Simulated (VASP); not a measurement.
## Ta3Re7: core-level shifts

Wanted: the chemical shifts that photoemission would resolve in Ta3Re7.

Main program and level: VASP 6.6.1; PBEsol; plane waves and PAW (Ta_pv, Re), in the first sound run; inputs show where later runs differ.

## 1. The starting structure

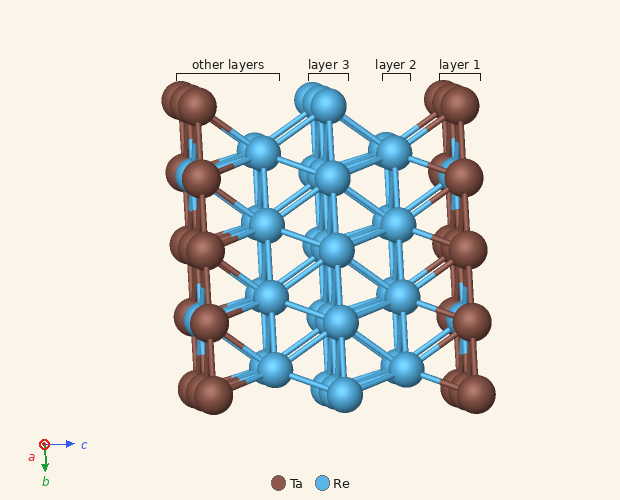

The cell as given, from the side, with the c axis across the page (tantalum brown, rhenium blue). 1×2×1 cells are drawn. Some periodic images of atoms are drawn too.

The cell holds 20 atoms: 6 Ta and 14 Re. Its edges and angles: a = 5.540 Å, b = 5.540 Å, c = 22.960 Å, α = 90.0°, β = 90.0°, γ = 60.0°. It derives from Re. Ta replaces host atoms (three quarters in the top layer, both faces). Regions: layer 1, 4 atoms (1 Re and 3 Ta); layer 2, 4 atoms (4 Re); layer 3, 4 atoms (4 Re); other layers, 8 atoms (5 Re and 3 Ta). Vacuum lies along c.

## 2. Relaxation

The free atoms are relaxed first inside the given cell, which is kept (ISIF = 0), since local probes depend on the positions.

File INCAR:

```
SYSTEM = Ta3Re7
PREC = Normal
ENCUT = 330
EDIFF = 1E-05
NELM = 100
ISMEAR = 0
SIGMA = 0.1
LREAL = Auto
ALGO = Fast
GGA = PS
NBANDS = 102
LASPH = .TRUE.
LWAVE = .FALSE.
LCHARG = .FALSE.
KPAR = 2
NCORE = 4
IBRION = 2
NSW = 50
ISIF = 0
EDIFFG = -0.05
```

File POSCAR:

```
Ta3Re7
1.0
    5.5400000000      0.0000000000      0.0000000000
    2.7700000000      4.7977807370      0.0000000000
    0.0000000000      0.0000000000     22.9600000000
Ta Re
6 14
Selective dynamics
Direct
    0.0000000000      0.0000000000      0.6951219510  T T T
    0.5000000000      0.0000000000      0.6951219510  T T T
    0.0000000000      0.5000000000      0.6951219510  T T T
    0.0000000000      0.0000000000      0.3048780490  T T T
    0.5000000000      0.0000000000      0.3048780490  T T T
    0.0000000000      0.5000000000      0.3048780490  T T T
    0.5000000000      0.5000000000      0.6951219510  T T T
    0.8333333330      0.3333333330      0.5975609760  T T T
    0.3333333330      0.3333333330      0.5975609760  T T T
    0.8333333330      0.8333333330      0.5975609760  T T T
    0.3333333330      0.8333333330      0.5975609760  T T T
    0.0000000000      0.0000000000      0.5000000000  F F F
    0.5000000000      0.0000000000      0.5000000000  F F F
    0.0000000000      0.5000000000      0.5000000000  F F F
    0.5000000000      0.5000000000      0.5000000000  F F F
    0.8333333330      0.3333333330      0.4024390240  T T T
    0.3333333330      0.3333333330      0.4024390240  T T T
    0.8333333330      0.8333333330      0.4024390240  T T T
    0.3333333330      0.8333333330      0.4024390240  T T T
    0.5000000000      0.5000000000      0.3048780490  T T T
```

File KPOINTS:

```
Automatic mesh
0
Gamma
4 4 1
0 0 0
```

The projector-augmented-wave data sets are Ta_pv and Re (PBE family, release 64).

Command:

```sh
> mpirun -np 8 vasp_std
```

What it wrote:

```text
[banner, memory and clock lines left out]
running    8 mpi-ranks, on    1 nodes
 distrk:  each k-point on    4 cores,    2 groups
 distr:  one band on    4 cores,    1 groups

 POSCAR found type information on POSCAR TaRe
 POSCAR found :  2 types and      20 ions
|                                                                             |
|               ----> ADVICE to this user running VASP <----                  |
|                                                                             |
|     You enforced a specific xc type in the INCAR file but a different       |
|     [... a line on the potential file left out ...]
|     I HOPE YOU KNOW WHAT YOU ARE DOING!                                     |
|                                                                             |

 LDA part: xc-table for (Slater+PW92), standard interpolation
 POSCAR, INCAR and KPOINTS ok, starting setup
 FFT: planning ... GRIDC
 FFT: planning ... GRID_SOFT
 FFT: planning ... GRID
 WAVECAR not read
 entering main loop
       N       E                     dE             d eps       ncg     rms          rms(c)
DAV:   1     0.185625695548E+04    0.18563E+04   -0.55213E+04  1320   0.134E+03
DAV:   2     0.509185448541E+02   -0.18053E+04   -0.16813E+04  1480   0.147E+03
DAV:   3    -0.220173811633E+03   -0.27109E+03   -0.25478E+03  1528   0.473E+02
DAV:   4    -0.252422861158E+03   -0.32249E+02   -0.29040E+02  1312   0.192E+02
DAV:   5    -0.264522183853E+03   -0.12099E+02   -0.11197E+02  1576   0.396E+01    0.120E+02
RMM:   6    -0.253552326344E+03    0.10970E+02   -0.22891E+01  1070   0.328E+01    0.486E+01
RMM:   7    -0.258343978617E+03   -0.47917E+01   -0.36480E+01  1185   0.397E+01    0.185E+01
RMM:   8    -0.251755941758E+03    0.65880E+01   -0.88049E+00  1037   0.253E+01    0.745E+00
RMM:   9    -0.250866212179E+03    0.88973E+00   -0.57882E+00  1160   0.118E+01    0.392E+00
RMM:  10    -0.250718385072E+03    0.14783E+00   -0.23340E+00  1206   0.631E+00    0.176E+00
RMM:  11    -0.250825442106E+03   -0.10706E+00   -0.11843E+00  1329   0.264E+00    0.194E+00
RMM:  12    -0.250894930661E+03   -0.69489E-01   -0.66665E-01  1312   0.179E+00    0.165E+00
RMM:  13    -0.250931243223E+03   -0.36313E-01   -0.45624E-01  1313   0.139E+00    0.742E-01
RMM:  14    -0.250959132458E+03   -0.27889E-01   -0.31433E-01  1318   0.103E+00    0.298E-01
RMM:  15    -0.250981125037E+03   -0.21993E-01   -0.22232E-01  1348   0.590E-01    0.217E-01
RMM:  16    -0.250995463366E+03   -0.14338E-01   -0.14683E-01  1309   0.558E-01    0.170E-01
RMM:  17    -0.251005394754E+03   -0.99314E-02   -0.10074E-01  1243   0.401E-01    0.644E-02
RMM:  18    -0.251012789606E+03   -0.73949E-02   -0.73804E-02  1239   0.314E-01    0.731E-02
RMM:  19    -0.251018009440E+03   -0.52198E-02   -0.52064E-02  1228   0.300E-01    0.395E-02
RMM:  20    -0.251021963007E+03   -0.39536E-02   -0.38726E-02  1183   0.201E-01    0.360E-02
RMM:  21    -0.251024817135E+03   -0.28541E-02   -0.27667E-02  1100   0.187E-01    0.167E-02
RMM:  22    -0.251027009527E+03   -0.21924E-02   -0.20714E-02   946   0.162E-01    0.413E-02
RMM:  23    -0.251028640340E+03   -0.16308E-02   -0.15184E-02   930   0.150E-01    0.410E-02
RMM:  24    -0.251029867827E+03   -0.12275E-02   -0.11513E-02   901   0.161E-01    0.539E-02
RMM:  25    -0.251030790119E+03   -0.92229E-03   -0.85181E-03   893   0.152E-01    0.469E-02
RMM:  26    -0.251031478099E+03   -0.68798E-03   -0.66003E-03   855   0.139E-01    0.466E-02
RMM:  27    -0.251032000494E+03   -0.52240E-03   -0.48795E-03   848   0.132E-01    0.259E-02
RMM:  28    -0.251032398325E+03   -0.39783E-03   -0.38488E-03   851   0.136E-01    0.128E-02
RMM:  29    -0.251032692677E+03   -0.29435E-03   -0.28628E-03   818   0.119E-01    0.166E-02
RMM:  30    -0.251032925676E+03   -0.23300E-03   -0.22534E-03   787   0.116E-01    0.674E-03
RMM:  31    -0.251033098896E+03   -0.17322E-03   -0.17021E-03   766   0.109E-01    0.996E-03
RMM:  32    -0.251033234524E+03   -0.13563E-03   -0.13432E-03   750   0.114E-01    0.843E-03
RMM:  33    -0.251033336767E+03   -0.10224E-03   -0.10217E-03   738   0.117E-01    0.116E-02
RMM:  34    -0.251033417986E+03   -0.81220E-04   -0.79979E-04   720   0.110E-01    0.797E-03
RMM:  35    -0.251033482720E+03   -0.64733E-04   -0.62445E-04   684   0.106E-01    0.102E-02
RMM:  36    -0.251033531925E+03   -0.49205E-04   -0.49238E-04   686   0.110E-01    0.939E-03
RMM:  37    -0.251033570458E+03   -0.38533E-04   -0.37871E-04   677   0.104E-01    0.812E-03
RMM:  38    -0.251033601313E+03   -0.30854E-04   -0.30403E-04   672   0.107E-01    0.106E-02
RMM:  39    -0.251033626000E+03   -0.24687E-04   -0.23278E-04   635   0.975E-02    0.841E-03
RMM:  40    -0.251033644354E+03   -0.18354E-04   -0.17958E-04   627   0.101E-01    0.140E-02
RMM:  41    -0.251033659865E+03   -0.15511E-04   -0.14783E-04   636   0.111E-01    0.110E-02
RMM:  42    -0.251033672637E+03   -0.12773E-04   -0.12390E-04   652   0.110E-01    0.133E-02
RMM:  43    -0.251033682825E+03   -0.10187E-04   -0.90979E-05   619   0.943E-02    0.164E-02
RMM:  44    -0.251033689468E+03   -0.66434E-05   -0.65164E-05   591   0.958E-02
   1 F= -.25103369E+03 E0= -.25094533E+03  d E =-.251034E+03
 curvature:   0.00 expect dE= 0.000E+00 dE for cont linesearch  0.000E+00
 trial: gam= 0.00000 g(F)=  0.187E+01 g(S)=  0.000E+00 ort = 0.000E+00 (trialstep = 0.100E+01)
 search vector abs. value=  0.187E+01
 bond charge predicted
       N       E                     dE             d eps       ncg     rms          rms(c)
DAV:   1    -0.249795943442E+03    0.12377E+01   -0.34502E+02  1160   0.737E+01    0.696E+00
RMM:   2    -0.250780113531E+03   -0.98417E+00   -0.11667E+01   912   0.505E+01    0.131E+01
RMM:   3    -0.251770037561E+03   -0.98992E+00   -0.12436E+01  1193   0.139E+01    0.913E+00
RMM:   4    -0.252163811133E+03   -0.39377E+00   -0.24303E+00  1172   0.670E+00    0.844E+00
RMM:   5    -0.251834355273E+03    0.32946E+00   -0.54545E-01  1165   0.380E+00    0.641E+00
RMM:   6    -0.251849678711E+03   -0.15323E-01   -0.27549E-01  1293   0.139E+00    0.561E+00
RMM:   7    -0.251833797671E+03    0.15881E-01   -0.28478E-01  1176   0.354E+00    0.199E+00
RMM:   8    -0.251827985086E+03    0.58126E-02   -0.92622E-02  1166   0.124E+00    0.131E+00
RMM:   9    -0.251826661397E+03    0.13237E-02   -0.56590E-02  1161   0.828E-01    0.120E+00
RMM:  10    -0.251826337718E+03    0.32368E-03   -0.30490E-02  1212   0.583E-01    0.562E-01
RMM:  11    -0.251827454274E+03   -0.11166E-02   -0.23462E-02  1298   0.290E-01    0.371E-01
RMM:  12    -0.251827448798E+03    0.54760E-05   -0.11663E-02  1246   0.254E-01    0.259E-01
RMM:  13    -0.251828043997E+03   -0.59520E-03   -0.91855E-03  1221   0.193E-01    0.188E-01
RMM:  14    -0.251828283694E+03   -0.23970E-03   -0.57023E-03  1217   0.229E-01    0.546E-02
RMM:  15    -0.251828698271E+03   -0.41458E-03   -0.41951E-03  1096   0.111E-01    0.267E-02
RMM:  16    -0.251828931165E+03   -0.23289E-03   -0.23809E-03   990   0.883E-02    0.255E-02
RMM:  17    -0.251829117853E+03   -0.18669E-03   -0.18594E-03   934   0.964E-02    0.352E-02
RMM:  18    -0.251829236881E+03   -0.11903E-03   -0.11910E-03   808   0.957E-02    0.445E-02
RMM:  19    -0.251829330709E+03   -0.93828E-04   -0.91195E-04   776   0.107E-01    0.331E-02
RMM:  20    -0.251829396569E+03   -0.65860E-04   -0.64299E-04   802   0.125E-01    0.355E-02
RMM:  21    -0.251829443336E+03   -0.46767E-04   -0.48135E-04   733   0.106E-01    0.232E-02
RMM:  22    -0.251829475166E+03   -0.31830E-04   -0.33242E-04   690   0.102E-01    0.246E-02
RMM:  23    -0.251829494470E+03   -0.19304E-04   -0.23077E-04   634   0.117E-01    0.310E-02
RMM:  24    -0.251829512392E+03   -0.17922E-04   -0.17375E-04   675   0.133E-01    0.225E-02
RMM:  25    -0.251829529027E+03   -0.16635E-04   -0.15133E-04   685   0.131E-01    0.502E-02
RMM:  26    -0.251829541798E+03   -0.12771E-04   -0.11500E-04   649   0.111E-01    0.308E-02
RMM:  27    -0.251829550350E+03   -0.85519E-05   -0.88887E-05   632   0.111E-01
   2 F= -.25182955E+03 E0= -.25174980E+03  d E =-.795861E+00
[... from here on, the cycles between the ionic steps are left out ...]
   3 F= -.25184584E+03 E0= -.25176518E+03  d E =-.812154E+00
   4 F= -.25187676E+03 E0= -.25179899E+03  d E =-.309153E-01
   5 F= -.25189048E+03 E0= -.25181522E+03  d E =-.446409E-01
   6 F= -.25189187E+03 E0= -.25181748E+03  d E =-.460230E-01
   7 F= -.25189554E+03 E0= -.25182178E+03  d E =-.367126E-02
   8 F= -.25189556E+03 E0= -.25182176E+03  d E =-.369738E-02
   9 F= -.25189557E+03 E0= -.25182195E+03  d E =-.370441E-02
  10 F= -.25189557E+03 E0= -.25182183E+03  d E =-.370700E-02
 curvature:  -0.11 expect dE=-0.169E-03 dE for cont linesearch -0.201E-05
 ZBRENT: accuracy reached
 trial: gam= 0.23369 g(F)=  0.160E-02 g(S)=  0.000E+00 ort = 0.366E-03 (trialstep = 0.122E+01)
 search vector abs. value=  0.216E-02
 bond charge predicted
       N       E                     dE             d eps       ncg     rms          rms(c)
DAV:   1    -0.251894313370E+03    0.12595E-02   -0.54197E-01  1224   0.273E+00    0.160E-01
RMM:   2    -0.251895233084E+03   -0.91971E-03   -0.94816E-03   901   0.179E+00    0.243E-01
RMM:   3    -0.251896503518E+03   -0.12704E-02   -0.15168E-02  1194   0.463E-01    0.176E-01
RMM:   4    -0.251896789456E+03   -0.28594E-03   -0.32318E-03  1189   0.203E-01    0.163E-01
RMM:   5    -0.251896722457E+03    0.66999E-04   -0.74289E-04  1093   0.102E-01    0.126E-01
RMM:   6    -0.251896709697E+03    0.12759E-04   -0.44589E-04   998   0.862E-02    0.946E-02
RMM:   7    -0.251896706121E+03    0.35762E-05   -0.22060E-04   857   0.783E-02    0.650E-02
RMM:   8    -0.251896732080E+03   -0.25959E-04   -0.18468E-04   804   0.793E-02    0.405E-02
RMM:   9    -0.251896735193E+03   -0.31125E-05   -0.62957E-05   651   0.775E-02
  11 F= -.25189674E+03 E0= -.25182359E+03  d E =-.116208E-02
 trial-energy change:   -0.001162  1 .order   -0.001084   -0.002059   -0.000109
 step:   1.2767(harm=  1.2904)  dis= 0.00757  next Energy=  -251.896738 (dE=-0.116E-02)
 reached required accuracy - stopping structural energy minimisation
```

Run time: 4.4 min. Hardware: 8 MPI ranks of Intel Xeon Platinum 8259CL at 2.50GHz (Skylake/Cascade Lake), shared host; peak memory 1.6 GiB; 28 min of CPU time.

The logs omit lines about the potential files and the build; timing stands in the text.

[end of part 1 of 5]

[Lines on the potential files, build, host, timing and source positions are cut from VASP's logs without a mark.]

[Logs are printed without paths, hosts, clocks, repeated set-up lines and the standing remarks that a program may print on its own settings, such as how far it seeks lower states.]

[Hosts, paths, dates, database ids (printed as entryN), source tags and the programs' standing remarks are cut or masked in the printed files.]
